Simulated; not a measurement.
## Quasiparticle gap of SnTe (puckered layers in the stacking of the orthorhombic crystal)

Wanted: the fundamental gap of SnTe (puckered layers in the stacking of the orthorhombic crystal) with a many-body correction, and what it costs.

Calculated with an electronic-structure code; PBE, then G0W0 on it, plane waves, PAW.

## 1. Starting point

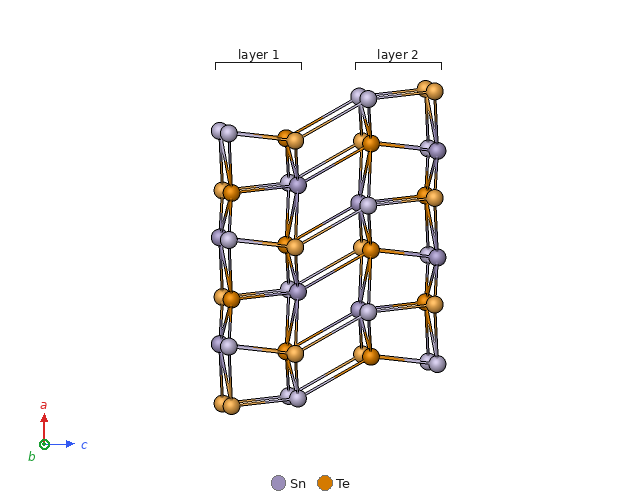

The starting structure, seen from the side, with the c axis across the page (tin purple, tellurium orange). 2×1×1 cells are drawn. Some periodic images of atoms are drawn too.

The cell holds 8 atoms: 4 Sn and 4 Te. Cell: a = 4.550 Å, b = 4.370 Å, c = 45.500 Å, α = 90.0°, β = 90.0°, γ = 90.0°. Regions: layer 1, 4 atoms (2 Sn and 2 Te); layer 2, 4 atoms (2 Sn and 2 Te). Vacuum lies along c.

The start is a generated structure, not a measured one. At the settings of the band run the largest force is still 0.06 eV/Å. Spin-orbit coupling is left out unless a step names it. The Coulomb interaction is cut off across the vacuum.

## 2. Relaxation

Gaps follow bond lengths, so the structure is brought to rest first.

This step: DFT, PBE-D3(BJ), plane waves, PAW; PAW set soft_1.

Contents of input.yaml:

```yaml
crystal:
  lattice:
    - [4.55, 0.0, 0.0]
    - [0.0, 4.37, 0.0]
    - [0.0, 0.0, 45.5]
  atoms:
    - { symbol: Sn, position: [0.09, 0.25, 0.3996725275] }
    - { symbol: Sn, position: [0.59, 0.75, 0.4690087912] }
    - { symbol: Te, position: [0.52, 0.75, 0.4065010989] }
    - { symbol: Te, position: [0.02, 0.25, 0.4621802198] }
    - { symbol: Sn, position: [0.91, 0.75, 0.6003274725] }
    - { symbol: Sn, position: [0.41, 0.25, 0.5309912088] }
    - { symbol: Te, position: [0.48, 0.25, 0.5934989011] }
    - { symbol: Te, position: [0.98, 0.75, 0.5378197802] }
  periodic: [true, true, false]
kpoints:
  mp_grid: { grid: [6, 6, 1] }
hamiltonian:
  xc: pbe
  dispersion: d3bj
  pseudopotentials: { kind: paw, paw: { folder: soft_1 } }
scf:
  occupations: { method: fermi_dirac, width: 0.02 }
relax:
  f_tol: 0.01
  max_steps: 100
  cell: {}
```

Command:

```console
> dft run input.yaml --threads 3 --pin off --max-ram 92160MiB --backend cuda --events-out ev --progress --plain --runs-dir out --devices 1 --max-vram 13GiB
```

Numbers of over 12 decimals in the logs are rounded to 6 here.

Log:

```text
GPUs: using 1 of 1 available (devices: 1).
Engine: dft, x86_64-unknown-linux-gnu
Pseudopotentials: kind: paw
Pseudopotential: Sn, paw, valence charge 14, recommended cutoff 420 eV (normal), soft_1/Sn.paw
Pseudopotential: Te, paw, valence charge 16, recommended cutoff 420 eV (normal), soft_1/Te.paw
Functional definition: PBE
  parameter kappa = 0.804
  parameter beta = 0.066725
  exchange = pbe_x(kappa = kappa, mu = beta*pi^2/3)
  correlation = pbe_c(beta = beta)
device memory: the entry about to start is reckoned to put 6.1 GiB on a device that reports 45.3 GiB free (of which the cap on the GPU budget leaves the run 13.0 GiB)
GPU FFT provider: cuFFT
GPU libraries: cuBLAS 13.8.2, cuFFT 12.4.0, cuSOLVER 12.3.4
Crystal: 8 atoms, lattice volume = 904.699 Å³
Basis set: ecut = 420 eV, 17793 PW (Γ), exchange–correlation on 64×60×640 points (8 copies of the dense FFT grid, shifted against one another)
Bands: 72, of which v1, the nominal top of the filled ones, is band 60 counted from 1 (59 counted from 0)
Symmetry: 4 space group operations
Space group: P21/m (ITA 11), of the structure as read, at distance tolerance 9.7e-5 Å
k-points: 16 of 36
Non-local potential: Sn, projectors of the file, l = 0: 2, l = 1: 2, l = 2: 2, l = 3: 1
Non-local potential: Te, projectors of the file, l = 0: 2, l = 1: 2, l = 2: 2, l = 3: 1
PAW form: soft (Blöchl's): semilocal exchange-correlation on the pseudo side does not see the compensation charge
PAW one-centre angular grid: Sn, 590 points (default); XC on 64 Gauss nodes
PAW one-centre angular grid: Te, 590 points (default); XC on 64 Gauss nodes
Initial density: superposition of atomic densities (neutral atoms: chi_scale 0, normalization atom)
Initial wavefunctions: pseudopotential atomic-orbital guess
GPU buffer pool allocated for 307200 grid points (all kernels)
GPU transforms: local potential and band sums: pruned to the plane-wave sphere, on 32×30×320
Functional: x = pbe(κ = 0.804, μ = 0.219515), c = pbe(β = 0.066725)
iter 1 solved again at ethr=1.05e-3 eV; its pass at ethr=3.10e-3 eV (dr2=1.26e0 eV) is discarded
SCF iter   1: F=—  HF=-52021.831802 eV  |F-HF|=—  |Δ(HF+E_count)|=         —  Δρ=8.80e-3  dr2=1.28e0  ethr=1.05e-3  ⟨swp⟩=3.2  Hψ=8587  notcnv=0  defer=2
preconditioner: auto → Resta (q_TF=auto, 1.948 Å⁻¹)  ε∞=1.9  [insulator: Δε(μ)=0.694 eV  Ē_g=8.107 eV  σ=0.020 eV  W_gap=1.00  n_scr=104 (ndim 8)  ℏωp=7.8 eV  f_vac=0.705  D(μ)=0.00/eV (n_scr^D=0)  ε∞_Penn≈1.9  vacuum switching on, ρ_ref=4.8e-3 e/Å³]
SCF iter   2: F=—  HF=-52021.620965 eV  |F-HF|=—  |Δ(HF+E_count)|=   2.11e-1  Δρ=4.56e-3  dr2=4.23e-1  ethr=1.05e-3  ⟨swp⟩=5.2  Hψ=2340  notcnv=0  defer=16
SCF iter   3: F=—  HF=-52021.672656 eV  |F-HF|=—  |Δ(HF+E_count)|=   5.17e-2  Δρ=2.86e-3  dr2=8.73e-1  ethr=3.53e-4  ⟨swp⟩=5.1  Hψ=2091  notcnv=0  defer=71
SCF iter   4: F=—  HF=-52021.590880 eV  |F-HF|=—  |Δ(HF+E_count)|=   8.18e-2  Δρ=1.37e-3  dr2=2.35e-2  ethr=3.53e-4  ⟨swp⟩=4.4  Hψ=1664  notcnv=0  defer=91
SCF iter   5: F=—  HF=-52021.591430 eV  |F-HF|=—  |Δ(HF+E_count)|=   5.49e-4  Δρ=2.99e-4  dr2=8.84e-4  ethr=1.96e-5  ⟨swp⟩=3.3  Hψ=2045  notcnv=0  defer=93
SCF iter   6: F=—  HF=-52021.591903 eV  |F-HF|=—  |Δ(HF+E_count)|=   4.74e-4  Δρ=1.23e-4  dr2=1.01e-4  ethr=7.37e-7  ⟨swp⟩=3.2  Hψ=2313  notcnv=0  defer=93
SCF iter   7: F=—  HF=-52021.591787 eV  |F-HF|=—  |Δ(HF+E_count)|=   1.16e-4  Δρ=3.58e-5  dr2=1.63e-5  ethr=8.38e-8  ⟨swp⟩=3.1  Hψ=2337  notcnv=0  defer=93
SCF iter   8: F=—  HF=-52021.592533 eV  |F-HF|=—  |Δ(HF+E_count)|=   7.45e-4  Δρ=9.97e-6  dr2=8.43e-7  ethr=1.36e-8  ⟨swp⟩=3.0  Hψ=2283  notcnv=0  defer=93
SCF iter   9: F=—  HF=-52021.592533 eV  |F-HF|=—  |Δ(HF+E_count)|=   6.10e-7  Δρ=3.44e-6  dr2=1.37e-7  ethr=7.03e-10  ⟨swp⟩=3.2  Hψ=2366  notcnv=0  defer=93
SCF iter  10: F=-52021.592533 eV  HF=-52021.592533 eV  |F-HF|=1.75e-10  |Δ(HF+E_count)|=   1.15e-8  Δρ=7.81e-7  dr2=6.68e-9  ethr=8.33e-11  ⟨swp⟩=7.4  Hψ=4724  notcnv=0
SCF 1 converged in 10 iterations: F = -52021.592533 eV  dr2 = 6.68e-9
  greatest PAW one-centre occupation: 0.998 electrons in one spin orbital (limit 2), on the Te atom at site 7 (counted from 0), in its partial waves of l = 2
relax step   1: F+E_penalty+E_count = -52021.59253329 eV  Δ(F+E_penalty+E_count) = +0.000e0 eV  max|allowed force component| = 4.843e-1 eV/Å  Δτ_max = 0.0000 Å  P = +4.338 N/m  Ω = 904.699 Å³  fix = [c, alpha, beta]  reactions: c +0.000 N/m; beta +0.000 N/m/rad  (10 SCF iters, dr2 threshold 1.00e-7 eV, accepted)
[... from here on, the SCF cycles and remarks between the steps are left out ...]
relax step   2: F+E_penalty+E_count = -52021.73948576 eV  Δ(F+E_penalty+E_count) = -1.470e-1 eV  max|allowed force component| = 4.576e-1 eV/Å  Δτ_max = 0.1844 Å  P = -0.857 N/m  Ω = 956.205 Å³  energy of the carried Pulay correction = -1.559e-3 eV  fix = [c, alpha, beta]  reactions: c -0.000 N/m; beta -0.000 N/m/rad  (8 SCF iters, dr2 threshold 8.00e-7 eV, accepted)
[...]
relax step   8: F+E_penalty+E_count = -52021.86071167 eV  Δ(F+E_penalty+E_count) = -4.386e-4 eV  max|allowed force component| = 2.682e-2 eV/Å  Δτ_max = 0.0295 Å  P = +0.076 N/m  Ω = 971.331 Å³  energy of the carried Pulay correction = -1.990e-3 eV  fix = [c, alpha, beta]  reactions: c +0.000 N/m; beta -0.000 N/m/rad  (7 SCF iters, dr2 threshold 2.14e-7 eV, accepted)
relax step   9: F+E_penalty+E_count = -52021.86158658 eV  Δ(F+E_penalty+E_count) = -8.749e-4 eV  max|allowed force component| = 1.473e-2 eV/Å  Δτ_max = 0.0244 Å  P = -0.014 N/m  Ω = 972.590 Å³  energy of the carried Pulay correction = -2.026e-3 eV  fix = [c, alpha, beta]  reactions: c -0.000 N/m; beta -0.000 N/m/rad  (7 SCF iters, dr2 threshold 4.49e-8 eV, accepted)
relax step  10: F+E_penalty+E_count = -52021.86155613 eV  Δ(F+E_penalty+E_count) = +3.045e-5 eV  max|allowed force component| = 1.506e-2 eV/Å  Δτ_max = 0.0330 Å  P = +0.012 N/m  Ω = 972.180 Å³  energy of the carried Pulay correction = -2.014e-3 eV  fix = [c, alpha, beta]  (8 SCF iters, dr2 threshold 1.36e-8 eV, rejected (line search))
relax step  11: F+E_penalty+E_count = -52021.86191018 eV  Δ(F+E_penalty+E_count) = -3.236e-4 eV  max|allowed force component| = 1.526e-3 eV/Å  Δτ_max = 0.0096 Å  P = +0.017 N/m  Ω = 971.806 Å³  energy of the carried Pulay correction = -2.004e-3 eV  fix = [c, alpha, beta]  reactions: c +0.000 N/m; beta -0.000 N/m/rad  (10 SCF iters, accepted)
relax step  12: F+E_penalty+E_count = -52021.86374710 eV  Δ(F+E_penalty+E_count) = -1.837e-3 eV  max|allowed force component| = 1.436e-3 eV/Å  Δτ_max = 0.0000 Å  P = +0.013 N/m  Ω = 971.806 Å³  fix = [c, alpha, beta]  reactions: c +0.000 N/m; beta -0.000 N/m/rad  stress off target by 1.33e-2 N/m on what of the cell is left free  SCF on the basis re-selected at this cell (its energy is not comparable with the rows above)  (8 SCF iters)
basis re-selected at this cell: Δ(F+E_penalty+E_count) = -1.837e-3 eV, ΔP = -0.005 N/m vs the last step (what re-selecting the basis moved, of the pressure what is left beyond the Pulay correction that the steps carried, after the strain that the cell walked since its last selection, with what the two solves' SCF thresholds leave and, on support functions, any second-order correction that the steps lacked; it is no measure of the basis error at this ecutwfc). The dense FFT grid was sized anew with the basis: this SCF ran on 32×32×320 points, the steps before it on 32×30×320, so part of this shift can come from that change (see relax.cell in the input reference). [rest of the remark cut]
dispersion: the relaxed geometry stands within reach of a switch of an atom's C6, across which e_disp changes (each atom's share, over what another start of this relaxation can change, by strains that relax.cell.fix and crystal.periodic leave, which move a neighbour at the mean distance by 0.05 Å at the most, and each atom moved with its periodic images by 0.025 Å at the most, and none along a coordinate that relax.c [...]
SCF converged after 8 iterations
Free energy (F): -52021.863747 eV
Harris-Foulkes:  -52021.863747 eV  (|F-HF|=1.64e-9)
Internal energy: -52021.863747 eV  (E = F + TS)
E sigma→0 (E₀):  -52021.863747 eV
Fermi energy:    -3.892696 eV
--- Per-component energies (eV) ---
  E_band       = -3021.288999
  E_kinetic    = 1349.812072
  E_local      = -461262.656209  (includes V_loc(G=0)·N_el)
  E_nonlocal   = 844.340798
  E_hartree    = 229821.603602
  E_xc         = -989.309926
  E_vxc        = -722.439777  (∫ρ·V_xc dr)
  E_paw        = -36159.320045  (= ΣΔE_a)
  E_vpaw       = -2873.555822  (= ΣTr[D̂ρ^β])
  E_aug_tail   = 0.001535  (compensation charges beyond the density's cutoff)
  E_ewald      = 214376.255289
  E_disp       = -2.590864  (pairwise vdW)
  E_smearing   = -0.000000  (= −TS)
  E_closure    = 0.000000  (closes the sum)
  Σ components = -52021.863747   (vs F -52021.863747, Δ=0.00e0)
--- Forces (eV/Å), atoms counted from 1 ---
  atom   1  Sn     0.00014159     0.00000000    -0.00052669
  atom   2  Sn    -0.00143568     0.00000000     0.00009680
  atom   3  Te    -0.00014034     0.00000000     0.00015260
  atom   4  Te    -0.00071817     0.00000000     0.00136512
  atom   5  Sn    -0.00014159     0.00000000     0.00052669
  atom   6  Sn     0.00143568     0.00000000    -0.00009680
  atom   7  Te     0.00014034     0.00000000    -0.00015260
  atom   8  Te     0.00071817     0.00000000    -0.00136512
  max |Σ_I F_I| component: 2.17e-19 eV/Å
--- 2D stress c σ (N/m, compression-positive) ---
        0.013263      -0.000000       0.000000
       -0.000000       0.011833      -0.000000
        0.000000      -0.000000       0.000000
  P = ½ c Tr σ = 0.0125 N/m
--- Band table (eV; the first three rows and the last of 16) ---
  k-point 0: bands = [... 56 lower, -5.8956, -5.8028, -5.0869, -4.8037, -3.3195, -2.0420, -1.7596 (-1.7596°), -1.6807 (-1.6807°), ... 8 higher]
  k-point 1: bands = [... 56 lower, -5.5808, -5.4947, -5.0456, -4.9761, -3.2706, -2.1481, -1.9325, -1.8073, ... 8 higher]
  k-point 2: bands = [... 56 lower, -5.3967, -5.3427, -4.8186, -4.6668, -3.3173, -3.1677, -2.9110, -2.8008, ... 8 higher]
  k-point 15: bands = [... 56 lower, -6.0324, -6.0324, -5.7972, -5.7972, -1.8440, -1.8440, -1.7085, -1.7085, ... 8 higher]
  ° read free of the cell's end (the report's vacuum.weakly_bound_levels)
--- Relaxed structure (11 steps of the walk, 9 accepted, 1 SCFs on fresh bases) ---
  F+E_penalty+E_count = -52021.86374710 eV   max|allowed force component| = 1.436e-3 eV/Å   (the final SCF, on the basis selected at the relaxed cell)
  cell:  # Å, volume = 971.8063 Å³
    - [4.699603, 0, 0]
    - [0, 4.544720, 0]
    - [0, 0, 45.5]
  atoms:
    - { symbol: Sn, position: [0.079407, 0.25, 0.399888] }
    - { symbol: Sn, position: [0.581346, 0.75, 0.463789] }
    - { symbol: Te, position: [0.517506, 0.75, 0.399160] }
    - { symbol: Te, position: [0.015813, 0.25, 0.463878] }
    - { symbol: Sn, position: [0.920593, 0.75, 0.600112] }
    - { symbol: Sn, position: [0.418654, 0.25, 0.536211] }
    - { symbol: Te, position: [0.482494, 0.25, 0.600840] }
    - { symbol: Te, position: [0.984187, 0.75, 0.536122] }
```

The job ended after 76 s (1 × NVIDIA H100 80GB HBM3 (shared by 6 runs) with 3 threads of AMD EPYC 7R13 (Zen 3), shared host; peak memory 1.2 GiB; 2.4 min of CPU time).

Step by step:

```tsv
step	energy less that of the first step (eV)	largest force component (eV/Å)	volume (Å³)
1	0.0000	0.4843	904.70
2	-0.1470	0.4576	956.20
3	-0.2371	0.1525	947.08
4	-0.2354	0.0929	981.32
5	-0.2523	0.0482	956.36
6	-0.2609	0.0374	960.70
7	-0.2677	0.0585	972.82
8	-0.2682	0.0268	971.33
9	-0.2691	0.0147	972.59
10	-0.2690	0.0151	972.18
11	-0.2694	0.0015	971.81
12*	-0.2712	0.0014	971.81
```

Relaxation steps marked * repeat the geometry before them on a plane-wave basis chosen anew for their cell, so energy and pressure can jump there. Relaxation steps 4, 10 were tried and not accepted.

Forces are held to the 4 operations that the run works with; a distortion that breaks them can't arise in this run.

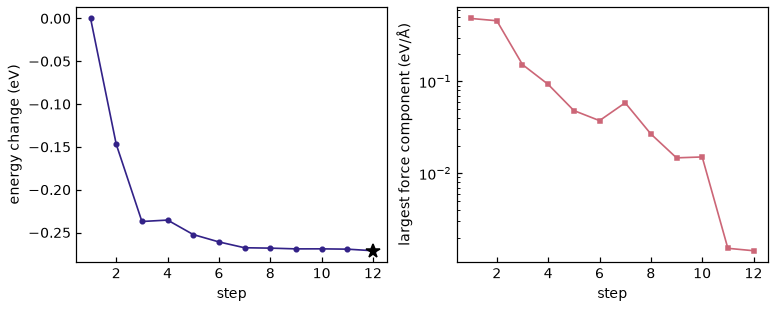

Energy and largest force along the relaxation. Stars mark steps on a basis chosen anew.

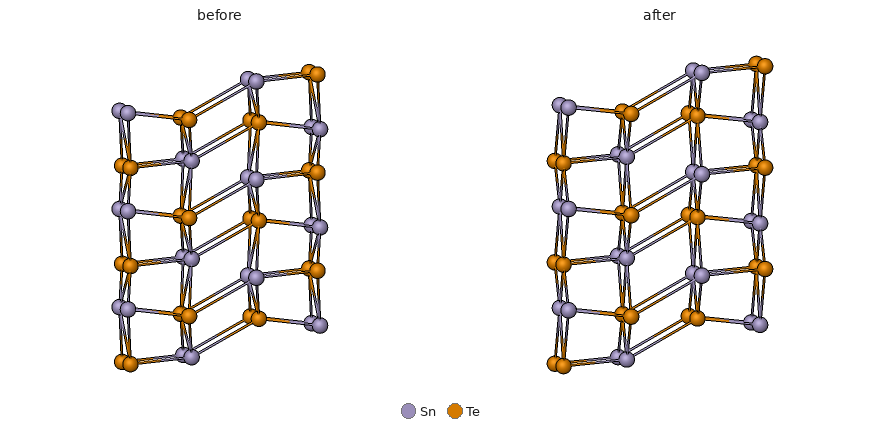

The structure before and after the relaxation, drawn at the same scale.

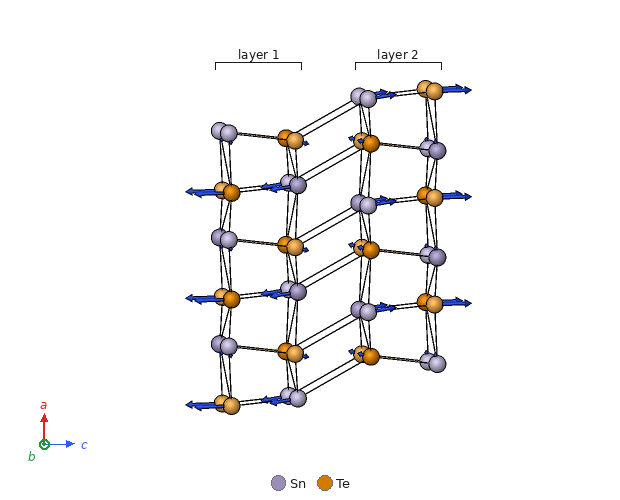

Displacements in the relaxation, exaggerated, measured against the changing cell; the longest in the cell stands for 0.33 Å. 2×1×1 cells are drawn. Some periodic images of atoms are drawn too.

```tsv
cell as run	before	after	change
a (Å)	4.550	4.700	+3.3 %
b (Å)	4.370	4.545	+4.0 %
```

The atoms that moved most (Å, along periodic axes as changes of fractional coordinates times the final cell, across vacuum about the mean position):

```tsv
atom	dx	dy	dz	length
Te7	0.012	0.000	0.334	0.334
Te3	-0.012	0.000	-0.334	0.334
Sn2	-0.041	0.000	-0.237	0.241
Sn6	0.041	0.000	0.237	0.241
Te8	0.020	0.000	-0.077	0.080
Te4	-0.020	0.000	0.077	0.080
Sn5	0.050	0.000	-0.010	0.051
Sn1	-0.050	0.000	0.010	0.051
```

[end of part 1 of 2]

[Paths, hosts, dates, memory and timing lines, banners, echoed tables and standing remarks are left out of the program output.]

[Logs are printed without paths, hosts, clocks, repeated set-up lines and the standing remarks that a program may print on its own settings, such as how far it seeks lower states.]

[Runs of the session that timed out or met a known fault of the program may be left out.]

[Cells called generated may have been cut or substituted from an entry of the Crystallography Open Database or the Materials Project.]

[Hosts, paths, dates, database ids (printed as entryN), source tags and the programs' standing remarks are cut or masked in the printed files.]
